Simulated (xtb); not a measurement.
# C3H8Cl2Si (SMILES CC[SiH2]C(Cl)Cl) at GFN1-xTB

What is the energy change on altering one bond length of C3H8Cl2Si at GFN1-xTB? 

Program for the calculation: xtb 6.7.1.

5 further runs of the same task are left out: 5 set aside as unsound or not needed.

## (1) The system as given

C3H8Cl2Si: 14 atoms, total charge 0, spin state singlet. As SMILES, `CC[SiH2]C(Cl)Cl`. The shape is that of a GFN2-xTB optimisation. This is one conformer, not always the lowest.

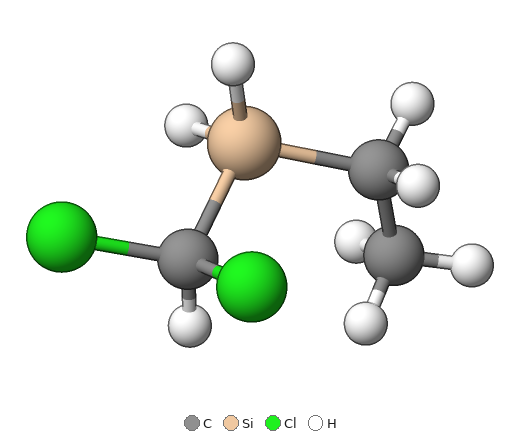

Viewed from a chosen angle; carbon grey, silicon light orange, chlorine green, hydrogen white.

## (2) Energy and forces at GFN1-xTB

Contents of .CHRG:

```
0
```

Contents of .UHF:

```
0
```

Contents of struc.tmol:

```
$coord
      0.386260019874     -3.486582494457     -0.120866882931  c
      2.110332752415     -1.170269594458     -0.116104773097  c
      0.500853012071      1.835831135551     -1.247219242253  si
     -2.286360740923      2.533706993376      0.999060407567  c
     -3.848238280188      5.329745767372     -0.011168281397  cl
     -1.125067345557      2.965131467628      4.121530472331  cl
      1.426100717210     -5.158990114751      0.472148072238  h
     -0.368647772392     -3.834443279478     -2.000558561835  h
     -1.188524348822     -3.224590864539      1.171856964403  h
      2.846456667001     -0.891175943112      1.790780064740  h
      3.740580582868     -1.546136120646     -1.318745376070  h
      2.171106344583      4.027270933235     -1.093584508321  h
     -0.632340155822      1.544926695927     -3.756189720657  h
     -3.732530349577      1.075518726570      1.109042468020  h
$end
```

On the command line:

```sh
$ xtb struc.tmol --gfn1 --grad --parallel 1 > xtb.out
```

The program printed:

```text
* xtb version 6.7.1
[...]
[WARNING] Please study the warnings concerning your input carefully
-1- prog_main_parseArguments: The use of '--gfn1' is discouraged, please use '--gfn 1' next time
########################################################################
[...]
          :  # basis functions                  58          :
[...]
          :  # electrons                        38          :
[...]
          :  Hamiltonian                  GFN1-xTB          :
[...]
          :  net charge                          0          :
          :  unpaired electrons                  0          :
[...]
   *** convergence criteria satisfied after 10 iterations ***
[...]
         ::                     SUMMARY                     ::
         :::::::::::::::::::::::::::::::::::::::::::::::::::::
         :: total energy             -21.007922669904 Eh    ::
         :: gradient norm              0.027418981293 Eh/a0 ::
         :: HOMO-LUMO gap              5.464016920132 eV    ::
         ::.................................................::
         :: SCC energy               -21.164490880630 Eh    ::
         :: -> electrostatic           0.005940088163 Eh    ::
         :: repulsion energy           0.163112918544 Eh    ::
         :: dispersion energy         -0.006544707818 Eh    ::
         :: halogen bond corr.         0.000000000000 Eh    ::
         :: add. restraining           0.000000000000 Eh    ::
         :: total charge              -0.000000000000 e     ::
         :::::::::::::::::::::::::::::::::::::::::::::::::::::
[...]
        19        2.0000           -0.4236675             -11.5286 (HOMO)
        20                         -0.2228686              -6.0646 (LUMO)
[...]
     #   Z sym  total        # sym  WBO       # sym  WBO       # sym  WBO
 ---------------------------------------------------------------------------
     1   6 c    3.997 --     7 h    0.985     9 h    0.984     2 c    0.983
                             8 h    0.983
     2   6 c    3.962 --     3 si   1.042     1 c    0.983    11 h    0.934
                            10 h    0.930
     3  14 si   4.274 --     2 c    1.042     4 c    0.943    12 h    0.928
                            13 h    0.926     6 cl   0.114     5 cl   0.112
     4   6 c    3.811 --    14 h    0.967     3 si   0.943     5 cl   0.923
                             6 cl   0.921
     5  17 cl   1.096 --     4 c    0.923     3 si   0.112
     6  17 cl   1.099 --     4 c    0.921     3 si   0.114
     7   1 h    1.007 --     1 c    0.985
     8   1 h    1.004 --     1 c    0.983
     9   1 h    1.004 --     1 c    0.984
[...]
          | TOTAL ENERGY              -21.007922669904 Eh   |
          | GRADIENT NORM               0.027418981293 Eh/α |
          | HOMO-LUMO GAP               5.464016920132 eV   |
           -------------------------------------------------
[...]
```

Standard error:

```text
normal termination of xtb
```

Run time: 0.038 s. Hardware: 1 thread of Intel Xeon 6975P-C (Granite Rapids), shared host.

## (3) The distorted shape at the same level

.CHRG is that of step 2.

.UHF is that of step 2.

Contents of input.xyz:

```xyz
14

C      0.29435700    -1.82192700     0.13521000
C      1.20669700    -0.59618700     0.13773000
Si     0.35499700     0.99457300    -0.46083000
C     -1.11993300     1.36387300     0.72785000
Cl    -1.94644300     2.84347300     0.19326000
Cl    -0.50540300     1.59217300     2.38019000
H      0.84461700    -2.70692700     0.44902000
H     -0.10512300    -2.00600700    -0.85948000
H     -0.53898300    -1.68328700     0.81929000
H      1.59623700    -0.44849700     1.14681000
H      2.06938700    -0.79508700    -0.49868000
H      1.23885700     2.15423300    -0.37953000
H     -0.33462000     0.81754000    -1.98769000
H     -1.88521300     0.59223300     0.78605000
```

On the command line:

```sh
$ xtb --gfn 1 --grad -- input.xyz | tee run.log
```

The program printed:

```text
* xtb version 6.7.1
[...]
          :  # basis functions                  58          :
[...]
          :  # electrons                        38          :
[...]
          :  Hamiltonian                  GFN1-xTB          :
[...]
          :  net charge                          0          :
          :  unpaired electrons                  0          :
[...]
   *** convergence criteria satisfied after 10 iterations ***
[...]
         ::                     SUMMARY                     ::
         :::::::::::::::::::::::::::::::::::::::::::::::::::::
         :: total energy             -20.995830373826 Eh    ::
         :: gradient norm              0.064753002456 Eh/a0 ::
         :: HOMO-LUMO gap              5.461326202276 eV    ::
         ::.................................................::
         :: SCC energy               -21.145328192653 Eh    ::
         :: -> electrostatic           0.006123298267 Eh    ::
         :: repulsion energy           0.156036764515 Eh    ::
         :: dispersion energy         -0.006538945688 Eh    ::
         :: halogen bond corr.         0.000000000000 Eh    ::
         :: add. restraining           0.000000000000 Eh    ::
         :: total charge               0.000000000000 e     ::
         :::::::::::::::::::::::::::::::::::::::::::::::::::::
[...]
        19        2.0000           -0.4236699             -11.5286 (HOMO)
        20                         -0.2229698              -6.0673 (LUMO)
[...]
     #   Z sym  total        # sym  WBO       # sym  WBO       # sym  WBO
 ---------------------------------------------------------------------------
     1   6 C    3.997 --     7 H    0.985     2 C    0.984     9 H    0.984
                             8 H    0.983
     2   6 C    3.964 --     3 Si   1.034     1 C    0.984    11 H    0.935
                            10 H    0.930
     3  14 Si   4.229 --     2 C    1.034     4 C    0.937    12 H    0.921
                            13 H    0.906     6 Cl   0.113     5 Cl   0.110
     4   6 C    3.814 --    14 H    0.968     3 Si   0.937     5 Cl   0.924
                             6 Cl   0.921
     5  17 Cl   1.095 --     4 C    0.924     3 Si   0.110
     6  17 Cl   1.099 --     4 C    0.921     3 Si   0.113
     7   1 H    1.007 --     1 C    0.985
     8   1 H    1.004 --     1 C    0.983
     9   1 H    1.004 --     1 C    0.984
[...]
          | TOTAL ENERGY              -20.995830373826 Eh   |
          | GRADIENT NORM               0.064753002456 Eh/α |
          | HOMO-LUMO GAP               5.461326202276 eV   |
           -------------------------------------------------
[...]
```

Standard error:

```text
normal termination of xtb
```

Wall time 0.042 s (1 thread of Intel Xeon 6975P-C (Granite Rapids), shared host).

## (4) What came out

At GFN1-xTB:

| quantity | value |
| --- | --- |
| first shape: total energy | -21.00792 Eh |
| first shape: dipole moment | 2.70 D |
| first shape: HOMO energy | -11.53 eV |
| first shape: LUMO energy | -6.06 eV |
| first shape: HOMO–LUMO gap | 5.46 eV |
| first shape: dispersion energy | -17.18 kJ/mol |
| first shape: largest force on an atom | 0.683 eV/Å |
| distorted shape: total energy | -20.99583 Eh |
| distorted shape: dipole moment | 2.59 D |
| distorted shape: HOMO energy | -11.53 eV |
| distorted shape: LUMO energy | -6.07 eV |
| distorted shape: HOMO–LUMO gap | 5.46 eV |
| distorted shape: dispersion energy | -17.17 kJ/mol |
| distorted shape: largest force on an atom | 2.419 eV/Å |
| energy change with the Si3–H13 bond stretched from 1.465 to 1.685 Å | 0.329 eV |

With the Si3–H13 bond stretched from 1.465 to 1.685 Å the energy rises by 0.33 eV (7.6 kcal/mol). The first shape isn't relaxed at this level, so the change isn't measured from a minimum. The largest force (first shape) is 0.68 eV/Å: the shape isn't a stationary point for this species at this level. Mulliken charges (distorted shape) run from -0.14 on C2 to +0.27 on Si3.
